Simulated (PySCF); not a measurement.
# C2H8AsBO (SMILES C[AsH]B(C)O) at 6 levels

We compute a comparison of 6 runs (HF/STO-3G, wB97X/3-21G, B3LYP/6-31G*, TPSS/pcseg-1, PBE0/def2-SVP) of C2H8AsBO. Input form: a Python script.

The calculation is run with PySCF 2.14.0.

## 1. Starting point

C2H8AsBO has 13 atoms, charge 0, and is taken as a singlet. SMILES: `C[AsH]B(C)O`. Geometry: a GFN2-xTB relaxation, a rough one for these elements and not checked as a minimum. This is one conformer, not always the lowest.

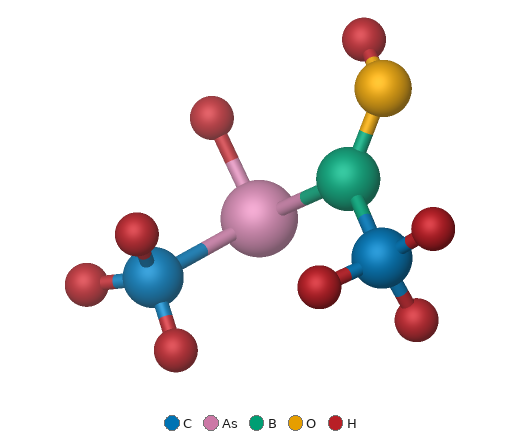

The structure, seen from a chosen angle (carbon blue, arsenic pink, boron teal, oxygen amber, hydrogen red).

## 2. Energy and gradient at HF/STO-3G (run 1)

input.py

```python
import pyscf.grad
from pyscf import gto

system = gto.Mole()
system.atom = '''
C     -1.548720     0.849610     0.904190
As    -0.506050     1.363610    -0.704470
B      0.893300    -0.139340    -0.582240
C      0.433850    -1.656310    -0.516930
O      2.209190     0.087750    -0.598650
H     -0.907600     0.556670     1.732650
H     -2.194280     0.010140     0.649090
H     -2.181860     1.676130     1.224500
H      0.384330     2.351550     0.037480
H     -0.220950    -1.894680    -1.355910
H      1.269570    -2.351070    -0.535060
H     -0.139480    -1.852220     0.389120
H      2.508690     0.998170    -0.643770
'''
system.spin = 0
system.max_memory = 1860
system.charge = 0
system.verbose = 3
system.basis = 'sto-3g'
system.build()

mf = system.RHF()
mf.conv_tol = 1e-10
mf.kernel()
if not mf.converged:
    mf = mf.newton().run(mf.mo_coeff, mf.mo_occ)

e_final = mf.e_tot
print(f'total energy: {e_final:.8f} hartree')
grad = mf.Gradients().kernel()
dip = mf.dip_moment()
pop, q = mf.mulliken_pop()
```

The run is started by

```bash
$ OMP_NUM_THREADS=1 python input.py
```

The program printed:

```text
converged SCF energy = -2387.04941843071
total energy: -2387.04941843 hartree
--------------- RHF gradients ---------------
         x                y                z
0 C    -0.0045846447    -0.0028949726     0.0177205368
1 As    -0.0222094691    -0.0050106762    -0.0375598817
2 B     0.0101322555    -0.0118584075     0.0053226338
3 C     0.0037797144     0.0046580589    -0.0005596769
4 O     0.0025472908     0.0345055598    -0.0020357783
5 H     0.0033927043    -0.0014261589     0.0020422751
6 H    -0.0026745774    -0.0039284074    -0.0038359221
7 H    -0.0035494752     0.0041583775     0.0010145103
8 H     0.0192029268     0.0162385984     0.0164221651
9 H    -0.0030799721    -0.0010761755    -0.0032996649
10 H     0.0013004362    -0.0025704906     0.0001373417
11 H    -0.0022677398    -0.0011160112     0.0031133760
12 H    -0.0019894495    -0.0296792948     0.0015180851
----------------------------------------------
Dipole moment(X, Y, Z, Debye):  0.75671,  0.79058,  0.62668
 ** Mulliken pop  **
pop of  0 C 1s            1.99232
pop of  0 C 2s            1.23510
pop of  0 C 2px           1.02960
pop of  0 C 2py           1.02143
pop of  0 C 2pz           1.02441
pop of  1 As 1s           1.99999
pop of  1 As 2s           1.99929
pop of  1 As 3s           1.99846
pop of  1 As 4s           1.70014
pop of  1 As 2px          1.99965
pop of  1 As 2py          1.99964
pop of  1 As 2pz          1.99972
pop of  1 As 3px          1.98368
pop of  1 As 3py          1.98307
pop of  1 As 3pz          1.98695
pop of  1 As 4px          0.99329
pop of  1 As 4py          0.93566
pop of  1 As 4pz          1.20968
pop of  1 As 3dxy         1.99380
pop of  1 As 3dyz         1.99720
pop of  1 As 3dz^2        1.99769
pop of  1 As 3dxz         1.99578
pop of  1 As 3dx2-y2      1.99937
pop of  2 B 1s            1.99094
pop of  2 B 2s            0.93950
pop of  2 B 2px           0.62751
pop of  2 B 2py           0.81288
pop of  2 B 2pz           0.32937
pop of  3 C 1s            1.99189
pop of  3 C 2s            1.20301
pop of  3 C 2px           1.01709
pop of  3 C 2py           1.08647
pop of  3 C 2pz           1.00028
pop of  4 O 1s            1.99715
pop of  4 O 2s            1.79136
pop of  4 O 2px           1.48352
pop of  4 O 2py           1.35605
pop of  4 O 2pz           1.73029
pop of  5 H 1s            0.94808
pop of  6 H 1s            0.94123
pop of  7 H 1s            0.94128
pop of  8 H 1s            1.12309
pop of  9 H 1s            0.94574
pop of  10 H 1s           0.94451
pop of  11 H 1s           0.94619
pop of  12 H 1s           0.77665
 ** Mulliken atomic charges  **
charge of    0C =     -0.30285
charge of    1As =      0.22693
charge of    2B =      0.29980
charge of    3C =     -0.29875
charge of    4O =     -0.35837
charge of    5H =      0.05192
charge of    6H =      0.05877
charge of    7H =      0.05872
charge of    8H =     -0.12309
charge of    9H =      0.05426
charge of   10H =      0.05549
charge of   11H =      0.05381
charge of   12H =      0.22335
```

Wall time 2.6 s (1 thread of Intel Xeon 6975P-C (Granite Rapids), shared host); peak memory 0.12 GiB.

## 3. Energy and gradient at wB97X/3-21G (run 2)

input.py

```python
from pyscf import gto, dft

mol = gto.Mole()
mol.atom = [
    ('C', (-1.548720, 0.849610, 0.904190)),
    ('As', (-0.506050, 1.363610, -0.704470)),
    ('B', (0.893300, -0.139340, -0.582240)),
    ('C', (0.433850, -1.656310, -0.516930)),
    ('O', (2.209190, 0.087750, -0.598650)),
    ('H', (-0.907600, 0.556670, 1.732650)),
    ('H', (-2.194280, 0.010140, 0.649090)),
    ('H', (-2.181860, 1.676130, 1.224500)),
    ('H', (0.384330, 2.351550, 0.037480)),
    ('H', (-0.220950, -1.894680, -1.355910)),
    ('H', (1.269570, -2.351070, -0.535060)),
    ('H', (-0.139480, -1.852220, 0.389120)),
    ('H', (2.508690, 0.998170, -0.643770)),
]
mol.spin = 0
mol.verbose = 4
mol.basis = '3-21g'
mol.max_memory = 1860
mol.build()

mf = dft.RKS(mol)
mf.xc = 'wb97x'
mf.conv_tol = 1e-10
mf.grids.level = 5
mf.kernel()
if not mf.converged:
    mf = mf.newton().run(mf.mo_coeff, mf.mo_occ)

e_final = mf.e_tot
print('E(%s) = %.9f' % ('WB97X', e_final))
grad = mf.nuc_grad_method().kernel()
mf.analyze()
```

The run is started by

```bash
$ OMP_NUM_THREADS=1 python input.py
```

The program printed:

```text
PySCF version 2.14.0

[... 82 lines left out ...]
converged SCF energy = -2405.26366667163
[... 25 lines left out ...]
MO #4   energy= -47.6259984693792  occ= 2
[... 9 lines left out ...]
MO #14  energy= -1.60178319289292  occ= 2
[... 9 lines left out ...]
MO #24  energy= -0.539839396998318 occ= 2
[... 9 lines left out ...]
MO #34  energy= 0.0911845285397654 occ= 0
[... 9 lines left out ...]
MO #44  energy= 0.324108801819456  occ= 0
[... 9 lines left out ...]
MO #54  energy= 0.844815655578338  occ= 0
[... 9 lines left out ...]
MO #64  energy= 1.18263073119513   occ= 0
[... 9 lines left out ...]
MO #74  energy= 3.13439844390054   occ= 0
[... 90 lines left out ...]
Dipole moment(X, Y, Z, Debye):  0.58133,  0.60134,  0.88417
```

Wall time 27 s (1 thread of Intel Xeon 6975P-C (Granite Rapids), shared host); peak memory 0.74 GiB.

Runs 3 to 5 aren't shown in full; the table further down has their settings and results.

## 4. Energy and forces at PBE0/def2-SVP (run 6)

mol.xyz

```xyz
13

C     -1.548720     0.849610     0.904190
As    -0.506050     1.363610    -0.704470
B      0.893300    -0.139340    -0.582240
C      0.433850    -1.656310    -0.516930
O      2.209190     0.087750    -0.598650
H     -0.907600     0.556670     1.732650
H     -2.194280     0.010140     0.649090
H     -2.181860     1.676130     1.224500
H      0.384330     2.351550     0.037480
H     -0.220950    -1.894680    -1.355910
H      1.269570    -2.351070    -0.535060
H     -0.139480    -1.852220     0.389120
H      2.508690     0.998170    -0.643770
```

input.py

```python
from pyscf import gto, dft

mol = gto.M(
    atom='mol.xyz',
    charge=0,
    basis='def2-svp',
    max_memory=1860,
    verbose=3,
    spin=0,
)

mf = dft.RKS(mol, xc='pbe0')
mf.conv_tol = 1e-10
mf.grids.level = 5
mf.kernel()
if not mf.converged:
    mf = mf.newton().run(mf.mo_coeff, mf.mo_occ)

e_final = mf.e_tot
print(f'total energy: {e_final:.8f} hartree')
grad = mf.nuc_grad_method().kernel()
mf.analyze()
```

The run is started by

```bash
$ OMP_NUM_THREADS=1 python input.py
```

The program printed:

```text
converged SCF energy = -2416.13844693649
[... 17 lines left out ...]
MO #8   energy= -10.2030768717553  occ= 2
[... 14 lines left out ...]
MO #23  energy= -0.586775625843444 occ= 2
[... 14 lines left out ...]
MO #38  energy= 0.107781318406699  occ= 0
[... 14 lines left out ...]
MO #53  energy= 0.46345496239091   occ= 0
[... 14 lines left out ...]
MO #68  energy= 0.714771417844107  occ= 0
[... 14 lines left out ...]
MO #83  energy= 1.2872036991833    occ= 0
[... 14 lines left out ...]
MO #98  energy= 1.81421194659204   occ= 0
[... 14 lines left out ...]
MO #113 energy= 2.71687676648116   occ= 0
[... 14 lines left out ...]
MO #128 energy= 3.73950536509756   occ= 0
[... 14 lines left out ...]
Dipole moment(X, Y, Z, Debye):  0.44931,  0.36452,  0.78451
```

It took 48 s on 1 thread of Intel Xeon 6975P-C (Granite Rapids), shared host; peak memory 1.4 GiB.

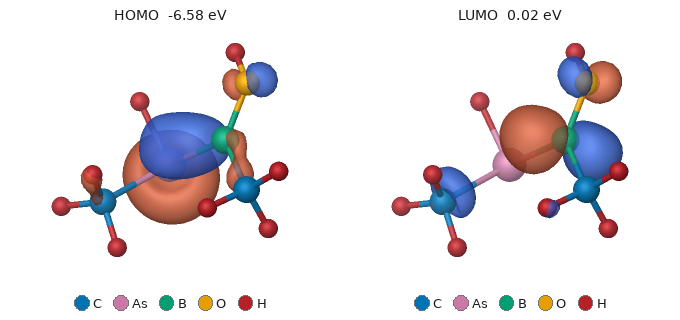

Frontier orbitals of this run, surfaces at ±0.2 Å^-3/2.

## 5. The series

```tsv
run	level	integration grid	Cartesian functions	energy (Eh)	dipole moment (D)	HOMO energy (eV)	LUMO energy (eV)	wall time
1	HF/STO-3G	–	no	-2387.049418	1.26	-6.80	8.16	2.6 s
2	wB97X/3-21G	5	no	-2405.263667	1.22	-8.61	2.48	27 s
3	B3LYP/6-31G* (spherical functions)	5	no	-2416.778354	1.10	-6.24	0.00	39 s
4	B3LYP/6-31G* (Cartesian functions)	5	yes	-2416.787442	1.10	-6.25	-0.01	42 s
5	TPSS/pcseg-1	5	no	-2416.728741	0.98	-5.67	-0.91	89 s
6	PBE0/def2-SVP	5	no	-2416.138447	0.97	-6.58	0.02	48 s
```

## 6. What came out

| quantity | value |
| --- | --- |
| run 6: total energy | -2416.13845 Eh |
| run 6: dipole moment | 0.97 D |
| run 6: HOMO energy | -6.58 eV |
| run 6: LUMO energy | 0.02 eV |
| run 6: HOMO–LUMO gap | 6.59 eV |
| run 6: largest force on an atom | 0.962 eV/Å |

What this shows: The dipole moment (its size) runs from 0.97 D (PBE0/def2-SVP) to 1.26 D (HF/STO-3G). The two ends differ in method and basis. The HOMO–LUMO gap runs from 4.77 eV (TPSS/pcseg-1) to 14.96 eV (HF/STO-3G). Totals of different functionals can't be ranked against each other. In run 1 the basis is minimal, so the values are rough. All runs together took 4.1 min, the longest 89 s.
